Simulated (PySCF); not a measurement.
C6H13S (charge −1)

Input

```
{"job": {"kind": "uv", "xc": "PBE0", "basis": "def2-SVPD", "nstates": 6, "ntriplets": 2}, "charge": -1, "multiplicity": 1}
C     -1.686096     1.001475     0.382096
C     -0.757520    -0.210860     0.395127
C     -1.116694    -1.146681    -0.761997
C      0.729192     0.218069     0.446516
C      1.140393     1.062477    -0.761452
C      1.635087    -1.015946     0.515437
S      0.992198     1.195663     1.965690
H     -1.323290     1.710688     1.124707
H     -2.708051     0.711915     0.631907
H     -1.693748     1.480436    -0.596627
H     -0.938531    -0.749087     1.334956
H     -2.177849    -1.398175    -0.715811
H     -0.925204    -0.668319    -1.721413
H     -0.548701    -2.073440    -0.715605
H      1.011306     0.523217    -1.705376
H      0.565118     1.984796    -0.794397
H      2.190976     1.332181    -0.659540
H      2.648590    -0.698423     0.756407
H      1.660679    -1.565522    -0.430803
H      1.296999    -1.683784     1.307142
```

Command:

```sh
OMP_NUM_THREADS=1 python probes_run.py task.json out
```

Geometry: GFN2-xTB.

Method: PBE0/def2-SVPD, SCF density, gas phase (PySCF).

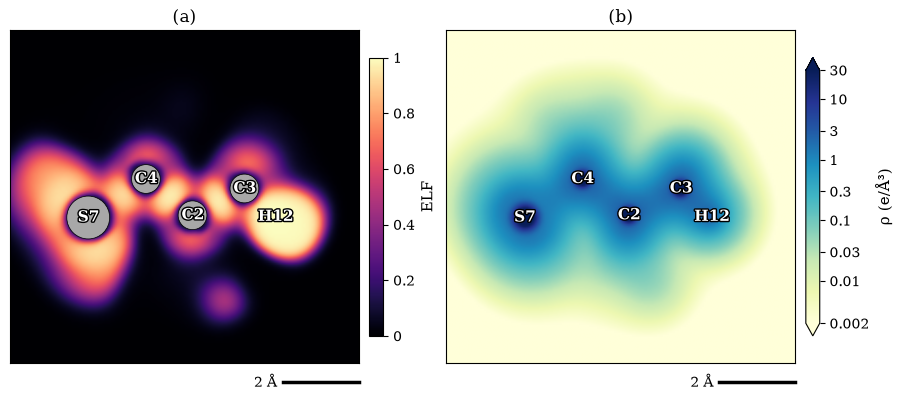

Figure 1. (a) electron localisation function; (b) total electron density on the plane of atoms C3, C2 and C4. Grey discs cover the atomic cores in the ELF map.

### Describe what can be read from this map.

The section cuts through C, S and H sites.
C–C (1.53 Å): ρ at the midpoint is about 1.6 e/Å³; the ELF peaks at about 0.95 between the atoms: a shared electron pair.
C–S (1.83 Å): ρ is about 1.2 e/Å³ halfway; the ELF peaks at about 0.90 between the atoms: localised, covalent bonding.
C–H (1.09 Å): ρ is about 1.9 e/Å³ halfway; the ELF climbs to about 1 towards the hydrogen, as it does in any bond to H: an ordinary covalent bond to hydrogen.
The ELF also peaks beside S7, away from the bonds: lone-pair regions.

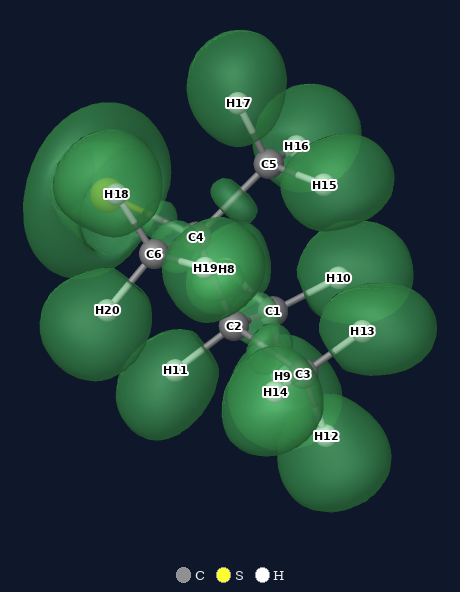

Figure 2. Isosurface of the ELF at 0.85 (green), seen at an oblique angle. Only the valence region is drawn (cores and ρ < 0.01 e/Å³ removed).

### Where are the electrons localised?

The surface consists of five regions between bonded C–C atoms (shared pairs), one region between bonded C–S atoms (shared pairs), 13 regions around hydrogen nuclei and one ring or bowl of non-bonding electrons around S.

Cost: the TDDFT PBE0/def2-SVPD run behind this (20 atoms in its input) took 52 s of wall time on one thread of Arm Neoverse V1, with a peak memory of 1 GiB. The host was shared with other jobs, which can slow a run.
